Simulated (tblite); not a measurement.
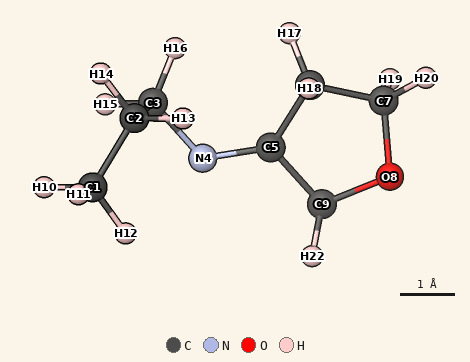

*The structure as given in the input (ball-and-stick view, seen at a tilt; atoms are numbered from 1 in the order of the input).*

Bond lengths as drawn: C–C 1.48 to 1.52 Å, C–H 1.08 to 1.11 Å, C–N 1.29 to 1.48 Å and C–O 1.43 to 1.44 Å.

## Geometry relaxation, with input and output: C₇H₁₃NO (part 1 of 2)

System: C₇H₁₃NO.
Method: GFN2-xTB geometry optimisation, gas phase (tblite 0.8.0).

Input file
```
{"job": {"xc": "GFN2-xTB", "basis": "xTB", "kind": "relax"}, "charge": 0, "multiplicity": 1}
C      2.982500     0.640100    -0.559700
C      2.098300     0.256100     0.617000
C      1.255400    -0.985000     0.351400
N      0.285000    -0.700900    -0.726500
C     -0.892900    -0.277000    -0.423000
C     -1.468300     0.008900     0.915000
C     -2.924300     0.121500     0.536500
O     -2.949100     0.669500    -0.779100
C     -1.879400     0.041700    -1.514600
H      3.626700    -0.183100    -0.847700
H      3.599600     1.498300    -0.299200
H      2.362500     0.921100    -1.422800
H      1.463500     1.102900     0.912300
H      2.756900     0.042600     1.482200
H      1.883100    -1.803000     0.029400
H      0.762200    -1.318800     1.283000
H     -1.289900    -0.772600     1.656700
H     -1.069200     0.960700     1.270800
H     -3.411500    -0.861300     0.527300
H     -3.477100     0.770700     1.226200
H     -2.245100    -0.863100    -1.991600
H     -1.479300     0.750400    -2.244300
```

The first line tells a small driver script what to run in tblite; the rest is the geometry in Å.

Run on 1 CPU thread, shared host.

Launched with:
```bash
OMP_NUM_THREADS=1 python <driver script> task.json out
```

The program's output
```
step      E/eV     max force
  0    -777.88509    3.542
  1    -777.97735    3.128
  2    -778.03459    0.522
  3    -778.04681    0.346
  4    -778.06190    0.202
  5    -778.06485    0.167
  6    -778.06917    0.120
  7    -778.07181    0.118
  8    -778.07439    0.131
  9    -778.07602    0.115
 10    -778.07740    0.098
 11    -778.07870    0.094
 12    -778.08030    0.106
 13    -778.08221    0.110
 14    -778.08418    0.101
 15    -778.08575    0.081
 16    -778.08683    0.065
 17    -778.08764    0.062
 18    -778.08829    0.052
 19    -778.08874    0.041
 20    -778.08903    0.033
 21    -778.08903    0.033
 22    -778.08915    0.030
 23    -778.08951    0.043
 24    -778.08963    0.052
 25    -778.08986    0.034
 26    -778.09016    0.036
 27    -778.09042    0.042
 28    -778.09070    0.039
 29    -778.09092    0.031
 30    -778.09109    0.029
 31    -778.09126    0.036
 32    -778.09143    0.031
 33    -778.09158    0.030
 34    -778.09173    0.031
 35    -778.09189    0.032
 36    -778.09207    0.034
 37    -778.09226    0.032
 38    -778.09244    0.034
 39    -778.09264    0.040
 40    -778.09289    0.047
 41    -778.09316    0.046
 42    -778.09341    0.031
 43    -778.09358    0.024
 44    -778.09370    0.021
 45    -778.09380    0.021
 46    -778.09390    0.022
 47    -778.09402    0.023
 48    -778.09413    0.021
 49    -778.09422    0.019
 50    -778.09429    0.017
 51    -778.09436    0.018
 52    -778.09443    0.022
 53    -778.09450    0.021
 54    -778.09457    0.020
 55    -778.09465    0.024
 56    -778.09475    0.027
 57    -778.09489    0.028
 58    -778.09505    0.029
 59    -778.09521    0.025
 60    -778.09535    0.025
 61    -778.09545    0.023
 62    -778.09554    0.025
 63    -778.09563    0.020
 64    -778.09570    0.025
 65    -778.09577    0.023
 66    -778.09583    0.020
 67    -778.09589    0.022
 68    -778.09596    0.024
 69    -778.09606    0.028
 70    -778.09618    0.026
 71    -778.09629    0.026
 72    -778.09637    0.022
 73    -778.09644    0.017
 74    -778.09649    0.016
 75    -778.09652    0.010
 76    -778.09654    0.009
 77    -778.09655    0.007
 78    -778.09656    0.010
 79    -778.09657    0.008
 80    -778.09658    0.007
 81    -778.09659    0.006
 82    -778.09660    0.007
 83    -778.09661    0.007
 84    -778.09662    0.006
 85    -778.09663    0.007
 86    -778.09664    0.010
 87    -778.09666    0.014
 88    -778.09669    0.013
 89    -778.09670    0.010
 90    -778.09671    0.013
 91    -778.09672    0.009
 92    -778.09674    0.011
 93    -778.09676    0.008
 94    -778.09676    0.007
 95    -778.09677    0.006
 96    -778.09678    0.008
 97    -778.09679    0.008
 98    -778.09680    0.008
 99    -778.09680    0.007
100    -778.09681    0.006
101    -778.09682    0.009
102    -778.09684    0.011
103    -778.09686    0.014
104    -778.09690    0.016
105    -778.09696    0.016
106    -778.09703    0.020
107    -778.09710    0.019
108    -778.09717    0.022
109    -778.09724    0.022
110    -778.09731    0.019
111    -778.09737    0.018
112    -778.09741    0.012
113    -778.09745    0.014
114    -778.09748    0.014
115    -778.09751    0.013
116    -778.09754    0.011
117    -778.09755    0.009
118    -778.09757    0.007
119    -778.09758    0.009
120    -778.09760    0.010
121    -778.09762    0.010
122    -778.09765    0.013
123    -778.09768    0.016
124    -778.09773    0.018
125    -778.09778    0.016
126    -778.09783    0.016
127    -778.09787    0.018
128    -778.09791    0.016
129    -778.09797    0.016
130    -778.09801    0.013
131    -778.09805    0.016
132    -778.09809    0.017
133    -778.09813    0.015
134    -778.09817    0.015
135    -778.09819    0.012
136    -778.09822    0.014
137    -778.09824    0.016
138    -778.09828    0.014
139    -778.09831    0.018
140    -778.09836    0.021
141    -778.09843    0.021
142    -778.09853    0.024
143    -778.09864    0.024
144    -778.09877    0.024
145    -778.09888    0.027
146    -778.09902    0.028
147    -778.09915    0.027
148    -778.09929    0.023
149    -778.09936    0.016
150    -778.09940    0.013
151    -778.09942    0.015
152    -778.09945    0.011
153    -778.09949    0.009
154    -778.09950    0.011
155    -778.09953    0.009
156    -778.09955    0.015
157    -778.09958    0.014
158    -778.09961    0.016
159    -778.09965    0.016
160    -778.09970    0.014
161    -778.09975    0.014
162    -778.09980    0.016
163    -778.09985    0.020
164    -778.09988    0.020
165    -778.09994    0.017
166    -778.09999    0.016
167    -778.10003    0.017
168    -778.10008    0.017
169    -778.10014    0.013
170    -778.10020    0.014
171    -778.10021    0.029
172    -778.10028    0.021
173    -778.10034    0.018
174    -778.10040    0.021
175    -778.10046    0.013
176    -778.10050    0.015
177    -778.10054    0.015
178    -778.10058    0.016
179    -778.10063    0.015
180    -778.10066    0.014
181    -778.10071    0.011
182    -778.10073    0.009
183    -778.10076    0.012
184    -778.10078    0.010
185    -778.10082    0.010
186    -778.10086    0.011
187    -778.10089    0.012
188    -778.10093    0.009
189    -778.10095    0.010
190    -778.10093    0.023
191    -778.10099    0.011
192    -778.10100    0.009
193    -778.10102    0.006
194    -778.10103    0.007
195    -778.10105    0.008
196    -778.10107    0.006
197    -778.10108    0.006
198    -778.10108    0.005
199    -778.10109    0.007
200    -778.10109    0.003
```

Trajectory as extended XYZ (Å, eV, eV/Å), 12 frames, from step=0 to step=200
```
22
Properties=species:S:1:pos:R:3:forces:R:3 step=0 energy=-777.88509
C     2.9825    0.6401   -0.5597   -0.3740   0.3340  -0.3560
C     2.0983    0.2561    0.6170    0.5400   0.0530   0.6760
C     1.2554   -0.9850    0.3514   -1.0540   0.3730  -0.4090
N     0.2850   -0.7009   -0.7265   -1.0570   0.1700   1.2350
C    -0.8929   -0.2770   -0.4230    3.1550  -1.0670  -1.2050
C    -1.4683    0.0089    0.9150   -0.1610  -0.1410   0.1250
C    -2.9243    0.1215    0.5365   -0.7000   0.4510  -0.0810
O    -2.9491    0.6695   -0.7791    0.0590  -0.1360  -0.1060
C    -1.8794    0.0417   -1.5146   -0.5320   0.7060   1.3520
H     3.6267   -0.1831   -0.8477    0.0090  -0.0530  -0.0020
H     3.5996    1.4983   -0.2992    0.0190  -0.0430   0.0060
H     2.3625    0.9211   -1.4228    0.1980  -0.1790   0.2520
H     1.4635    1.1029    0.9123    0.0390  -0.1980  -0.1890
H     2.7569    0.0426    1.4822   -0.2600   0.0280  -0.2460
H     1.8831   -1.8030    0.0294    0.2280  -0.1700  -0.3810
H     0.7622   -1.3188    1.2830    0.0220   0.2230  -0.1770
H    -1.2899   -0.7726    1.6567    0.0860   0.1080  -0.0830
H    -1.0692    0.9607    1.2708   -0.0280  -0.0180   0.1090
H    -3.4115   -0.8613    0.5273    0.0200  -0.1320   0.0250
H    -3.4771    0.7707    1.2262   -0.0870   0.0580  -0.3690
H    -2.2451   -0.8631   -1.9916    0.0190  -0.2130  -0.2250
H    -1.4793    0.7504   -2.2443   -0.1410  -0.1510   0.0500
22
Properties=species:S:1:pos:R:3:forces:R:3 step=18 energy=-778.08829
C     2.9836    0.6446   -0.5665   -0.0060  -0.0040   0.0060
C     2.1328    0.2462    0.6331    0.0200   0.0030  -0.0100
C     1.2730   -0.9879    0.3314    0.0280   0.0390   0.0200
N     0.3047   -0.6877   -0.6877   -0.0020  -0.0350   0.0010
C    -0.8377   -0.2576   -0.4050    0.0130  -0.0090   0.0020
C    -1.5008    0.0138    0.9288    0.0060  -0.0150   0.0200
C    -2.9691    0.1416    0.5253   -0.0130   0.0110  -0.0250
O    -2.9639    0.6400   -0.7980   -0.0050   0.0340  -0.0280
C    -1.8681    0.0515   -1.4623   -0.0040  -0.0120   0.0020
H     3.6403   -0.1731   -0.8554   -0.0070   0.0070   0.0130
H     3.5967    1.5126   -0.3324   -0.0330  -0.0030   0.0020
H     2.3410    0.8816   -1.4109    0.0210  -0.0080   0.0090
H     1.4730    1.0758    0.9020    0.0400  -0.0250   0.0210
H     2.7695    0.0251    1.4934    0.0060   0.0090  -0.0410
H     1.9103   -1.7849   -0.0640   -0.0170   0.0260  -0.0030
H     0.8080   -1.3375    1.2650    0.0010   0.0100  -0.0180
H    -1.3240   -0.7815    1.6502   -0.0140  -0.0360   0.0250
H    -1.1160    0.9480    1.3431   -0.0150   0.0140  -0.0160
H    -3.4543   -0.8462    0.5522   -0.0140  -0.0080   0.0110
H    -3.5430    0.8384    1.1368    0.0080   0.0080   0.0010
H    -2.1645   -0.8862   -1.9566   -0.0120  -0.0070  -0.0150
H    -1.5017    0.7426   -2.2233   -0.0030   0.0030   0.0220
22
Properties=species:S:1:pos:R:3:forces:R:3 step=36 energy=-778.09207
C     2.9879    0.6510   -0.5736   -0.0070   0.0020  -0.0070
C     2.1522    0.2444    0.6330    0.0150   0.0100   0.0010
C     1.2776   -0.9798    0.3385   -0.0010   0.0000  -0.0130
N     0.3043   -0.6863   -0.6779   -0.0090   0.0120  -0.0160
C    -0.8458   -0.2750   -0.3990   -0.0210   0.0200  -0.0030
C    -1.5173   -0.0030    0.9310   -0.0070  -0.0010   0.0120
C    -2.9823    0.1470    0.5192   -0.0010   0.0020   0.0050
O    -2.9631    0.6464   -0.8036    0.0230  -0.0130  -0.0070
C    -1.8699    0.0443   -1.4615    0.0130  -0.0020  -0.0060
H     3.6628   -0.1545   -0.8542   -0.0050   0.0120  -0.0010
H     3.5791    1.5364   -0.3484   -0.0110  -0.0150   0.0060
H     2.3415    0.8672   -1.4201   -0.0080  -0.0130   0.0050
H     1.5099    1.0755    0.9327   -0.0020   0.0050  -0.0060
H     2.8063    0.0048    1.4738    0.0120   0.0000   0.0040
H     1.9073   -1.7791   -0.0603    0.0190  -0.0270  -0.0070
H     0.8164   -1.3254    1.2744   -0.0040   0.0100   0.0170
H    -1.3569   -0.7980    1.6574   -0.0020  -0.0140  -0.0050
H    -1.1254    0.9307    1.3405   -0.0070  -0.0060   0.0170
H    -3.4872   -0.8311    0.5476    0.0070  -0.0060  -0.0090
H    -3.5441    0.8528    1.1316   -0.0020   0.0190  -0.0110
H    -2.1763   -0.8842   -1.9676    0.0040  -0.0080   0.0230
H    -1.4873    0.7352   -2.2142   -0.0050   0.0130   0.0000
22
Properties=species:S:1:pos:R:3:forces:R:3 step=54 energy=-778.09457
C     2.9813    0.6552   -0.5899    0.0080  -0.0020  -0.0020
C     2.1765    0.2425    0.6350    0.0040   0.0030   0.0020
C     1.2831   -0.9707    0.3523   -0.0080  -0.0030   0.0010
N     0.3118   -0.6645   -0.6616    0.0020   0.0010  -0.0090
C    -0.8436   -0.2664   -0.3869   -0.0090  -0.0080  -0.0050
C    -1.5368   -0.0237    0.9385    0.0040  -0.0010   0.0000
C    -2.9936    0.1589    0.5067    0.0070  -0.0070   0.0060
O    -2.9516    0.6602   -0.8152    0.0160  -0.0030   0.0090
C    -1.8585    0.0464   -1.4594    0.0050  -0.0020  -0.0010
H     3.6763   -0.1329   -0.8688   -0.0030  -0.0140  -0.0120
H     3.5501    1.5589   -0.3835   -0.0010   0.0060  -0.0020
H     2.3170    0.8396   -1.4299   -0.0100   0.0010   0.0140
H     1.5483    1.0747    0.9603   -0.0050   0.0080  -0.0090
H     2.8520   -0.0105    1.4548    0.0040   0.0060   0.0090
H     1.8978   -1.7837   -0.0446    0.0070   0.0010  -0.0050
H     0.8206   -1.3023    1.2927   -0.0030   0.0040   0.0190
H    -1.3998   -0.8483    1.6373   -0.0110  -0.0010  -0.0060
H    -1.1403    0.8871    1.3919    0.0040   0.0000   0.0000
H    -3.5176   -0.8092    0.5267   -0.0060   0.0000  -0.0070
H    -3.5482    0.8766    1.1124    0.0030  -0.0020  -0.0060
H    -2.1631   -0.8927   -1.9479   -0.0100   0.0060   0.0000
H    -1.4721    0.7240   -2.2217    0.0000   0.0060   0.0040
```

The GFN2-xTB geometry optimisation behind this (22 atoms in its input) took 1.4 s (wall time) on one thread of Arm Neoverse V1. The machine was shared with other jobs, which can slow a run.
